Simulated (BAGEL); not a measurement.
# C2H5AlS (SMILES C=C[S][AlH2]): levels of theory compared

We compute a comparison of 3 runs (HF/STO-3G, HF/3-21G, HF/6-31G*) of C2H5AlS. 

The results are computed with BAGEL 1.2.2.

## Step 1: The system as given

The species is C2H5AlS (9 atoms), meant as a singlet with charge 0. SMILES: `C=C[S][AlH2]`. One bond was lengthened or shortened from a relaxed shape.

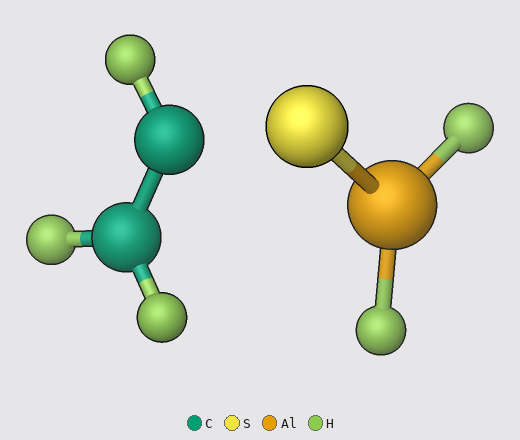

Viewed from a chosen angle; carbon teal, sulfur yellow, aluminium amber, hydrogen green.

## Step 2: The energy at HF/STO-3G (density fitting with qzvpp-jkfit) (run 1)

Input file calc.json:

```json
{ "bagel" : [

{
  "title" : "molecule",
  "basis" : "sto-3g",
  "df_basis" : "qzvpp-jkfit",
  "angstrom" : true,
  "geometry" : [
    { "atom" : "C", "xyz" : [   -0.619927,    1.368923,    0.487087 ] },
    { "atom" : "C", "xyz" : [    0.641273,    1.015273,    0.269117 ] },
    { "atom" : "S", "xyz" : [    1.437720,   -0.795770,    0.820380 ] },
    { "atom" : "Al", "xyz" : [   -0.031090,   -1.535760,   -0.636000 ] },
    { "atom" : "H", "xyz" : [   -0.975327,    2.351843,    0.223977 ] },
    { "atom" : "H", "xyz" : [   -1.315327,    0.710033,    0.987797 ] },
    { "atom" : "H", "xyz" : [    1.364763,    1.698353,   -0.152873 ] },
    { "atom" : "H", "xyz" : [   -1.540960,   -1.613220,   -0.371210 ] },
    { "atom" : "H", "xyz" : [    0.519400,   -2.018410,   -1.987840 ] }
  ]
},
{
  "title" : "hf"
},
{
  "title" : "print",
  "file" : "orbitals.molden",
  "orbitals" : true
}

]}
```

The run is started by

```console
BAGEL_NUM_THREADS=1 BAGEL calc.json > calc.out
```

The program printed:

```text
* using 1 threads per process

  ===============================================================
  ===============================================================

  *** Geometry ***

  { "atom" : "C", "xyz" : [     -1.171492,      2.586890,      0.920461 ] },
  { "atom" : "C", "xyz" : [      1.211830,      1.918588,      0.508557 ] },
  { "atom" : "S", "xyz" : [      2.716897,     -1.503787,      1.550294 ] },
[... 5 lines of this table left out ...]
  { "atom" : "H", "xyz" : [      0.981524,     -3.814242,     -3.756473 ] },

  Number of auxiliary basis functions:      496

  Since a DF basis is specified, we compute 2- and 3-index integrals:
    o Being stored without compression. Storage requirement is 0.004 GB

  Number of basis functions:       33
  Number of electrons      :       46

    * METHOD: MOLECULE                             0.15

  *** RHF ***

  === Nuclear Repulsion ===
   180.3872085125

      * DIIS with orbital gradients will be used.

  === RHF iteration (sto-3g) ===
      0       -709.76638409          0.01299354           0.02
      1       -709.83933054          0.00498773           0.02
      2       -709.84810910          0.00135172           0.02
[... 9 lines of this table left out ...]
     12       -709.84905583          0.00000000           0.02
    * SCF iteration converged.

    * Permanent dipole moment:
           (    0.312575,     0.153713,     0.275748) a.u.

    * METHOD: HF                                   0.32

    * METHOD: PRINT                                0.00

  ===============================================================
```

Run time: 0.64 s. Hardware: 1 thread of Arm Neoverse V2, shared host; peak memory 0.081 GiB.

## Step 3: The energy at HF/3-21G (density fitting with qzvpp-jkfit) (run 2)

Input file input.json:

```json
{ "bagel" : [

{
  "title" : "molecule",
  "basis" : "3-21g",
  "df_basis" : "qzvpp-jkfit",
  "angstrom" : "true",
  "geometry" : [
    { "atom" : "C", "xyz" : [   -0.619927,    1.368923,    0.487087 ] },
    { "atom" : "C", "xyz" : [    0.641273,    1.015273,    0.269117 ] },
    { "atom" : "S", "xyz" : [    1.437720,   -0.795770,    0.820380 ] },
    { "atom" : "Al", "xyz" : [   -0.031090,   -1.535760,   -0.636000 ] },
    { "atom" : "H", "xyz" : [   -0.975327,    2.351843,    0.223977 ] },
    { "atom" : "H", "xyz" : [   -1.315327,    0.710033,    0.987797 ] },
    { "atom" : "H", "xyz" : [    1.364763,    1.698353,   -0.152873 ] },
    { "atom" : "H", "xyz" : [   -1.540960,   -1.613220,   -0.371210 ] },
    { "atom" : "H", "xyz" : [    0.519400,   -2.018410,   -1.987840 ] }
  ]
},
{
  "title" : "hf"
},
{
  "title" : "print",
  "file" : "orbitals.molden",
  "orbitals" : "true"
}

]}
```

The run is started by

```console
BAGEL_NUM_THREADS=1 BAGEL input.json > input.out
```

The program printed:

```text
* using 1 threads per process

  ===============================================================
  ===============================================================

  *** Geometry ***

  { "atom" : "C", "xyz" : [     -1.171492,      2.586890,      0.920461 ] },
  { "atom" : "C", "xyz" : [      1.211830,      1.918588,      0.508557 ] },
  { "atom" : "S", "xyz" : [      2.716897,     -1.503787,      1.550294 ] },
[... 5 lines of this table left out ...]
  { "atom" : "H", "xyz" : [      0.981524,     -3.814242,     -3.756473 ] },

  Number of auxiliary basis functions:      496

  Since a DF basis is specified, we compute 2- and 3-index integrals:
    o Being stored without compression. Storage requirement is 0.012 GB

  Number of basis functions:       54
  Number of electrons      :       46

    * METHOD: MOLECULE                             0.16

  *** RHF ***

  === Nuclear Repulsion ===
   180.3872085125

      * DIIS with orbital gradients will be used.

  === RHF iteration (3-21g) ===
      0       -714.27491307          0.01191054           0.03
      1       -714.32695375          0.00439408           0.03
      2       -714.33269191          0.00174297           0.03
[... 11 lines of this table left out ...]
     14       -714.33391442          0.00000000           0.03
    * SCF iteration converged.

    * Permanent dipole moment:
           (    0.793612,    -0.473267,     0.426252) a.u.

    * METHOD: HF                                   0.59

    * METHOD: PRINT                                0.01

  ===============================================================
```

It took 0.91 s on 1 thread of Arm Neoverse V2, shared host; peak memory 0.088 GiB.

## Step 4: A single-point energy at HF/6-31G(d) (density fitting with qzvpp-jkfit, spherical functions) (run 3)

Input file input.json:

```json
{ "bagel": [

{
  "title": "molecule",
  "basis": "6-31gs.json",
  "df_basis": "qzvpp-jkfit",
  "angstrom": true,
  "geometry": [
    { "atom": "C", "xyz": [      -0.619927,       1.368923,       0.487087 ] },
    { "atom": "C", "xyz": [       0.641273,       1.015273,       0.269117 ] },
    { "atom": "S", "xyz": [       1.437720,      -0.795770,       0.820380 ] },
    { "atom": "Al", "xyz": [      -0.031090,      -1.535760,      -0.636000 ] },
    { "atom": "H", "xyz": [      -0.975327,       2.351843,       0.223977 ] },
    { "atom": "H", "xyz": [      -1.315327,       0.710033,       0.987797 ] },
    { "atom": "H", "xyz": [       1.364763,       1.698353,      -0.152873 ] },
    { "atom": "H", "xyz": [      -1.540960,      -1.613220,      -0.371210 ] },
    { "atom": "H", "xyz": [       0.519400,      -2.018410,      -1.987840 ] }
  ]
},

{ "title": "hf" },

{ "title": "print", "file": "orbitals.molden", "orbitals": true }

]}
```

The basis set 6-31G* is read from a file made from the Basis Set Exchange's data (not shown).

The run is started by

```console
BAGEL_NUM_THREADS=1 BAGEL input.json > input.out
```

The program printed:

```text
* using 1 threads per process

  ===============================================================
  ===============================================================

  *** Geometry ***

  { "atom" : "C", "xyz" : [     -1.171492,      2.586890,      0.920461 ] },
  { "atom" : "C", "xyz" : [      1.211830,      1.918588,      0.508557 ] },
  { "atom" : "S", "xyz" : [      2.716897,     -1.503787,      1.550294 ] },
[... 5 lines of this table left out ...]
  { "atom" : "H", "xyz" : [      0.981524,     -3.814242,     -3.756473 ] },

  Number of auxiliary basis functions:      496

  Since a DF basis is specified, we compute 2- and 3-index integrals:
    o Being stored without compression. Storage requirement is 0.022 GB

  Number of basis functions:       74
  Number of electrons      :       46

    * METHOD: MOLECULE                             0.21

  *** RHF ***

  === Nuclear Repulsion ===
   180.3872085125

      * DIIS with orbital gradients will be used.

  === RHF iteration (6-31gs.json) ===
      0       -717.95903087          0.01088450           0.05
      1       -718.02268545          0.00350698           0.05
      2       -718.02898292          0.00135318           0.05
[... 11 lines of this table left out ...]
     14       -718.03020241          0.00000001           0.05
    * SCF iteration converged.

    * Permanent dipole moment:
           (    0.600361,    -0.535645,     0.235516) a.u.

    * METHOD: HF                                   0.84

    * METHOD: PRINT                                0.01

  ===============================================================
```

Run time: 1.2 s. Hardware: 1 thread of Arm Neoverse V2, shared host; peak memory 0.11 GiB.

## Step 5: Overview of the runs

| run | level | energy (Eh) | dipole moment (D) | HOMO energy (eV) | LUMO energy (eV) | wall time |
| --- | --- | --- | --- | --- | --- | --- |
| 1 | HF/STO-3G (density fitting with qzvpp-jkfit) | -709.849056 | 1.13 | -6.33 | 8.04 | 0.64 s |
| 2 | HF/3-21G (density fitting with qzvpp-jkfit) | -714.333914 | 2.59 | -9.58 | 1.34 | 0.91 s |
| 3 | HF/6-31G* (density fitting with qzvpp-jkfit, spherical functions) | -718.030202 | 2.13 | -9.52 | 1.50 | 1.2 s |

## Step 6: Results

| quantity | value |
| --- | --- |
| run 3: total energy | -718.03020 Eh |
| run 3: dipole moment | 2.13 D |
| run 3: HOMO energy | -9.52 eV |
| run 3: LUMO energy | 1.50 eV |
| run 3: HOMO–LUMO gap | 11.02 eV |

The dipole moment (its size) runs from 1.13 D (HF/STO-3G) to 2.59 D (HF/3-21G). The HOMO–LUMO gap runs from 10.92 eV (HF/3-21G) to 14.37 eV (HF/STO-3G). In run 1 the basis is minimal, so the values are rough. All runs together took 2.8 s, the longest 1.2 s.
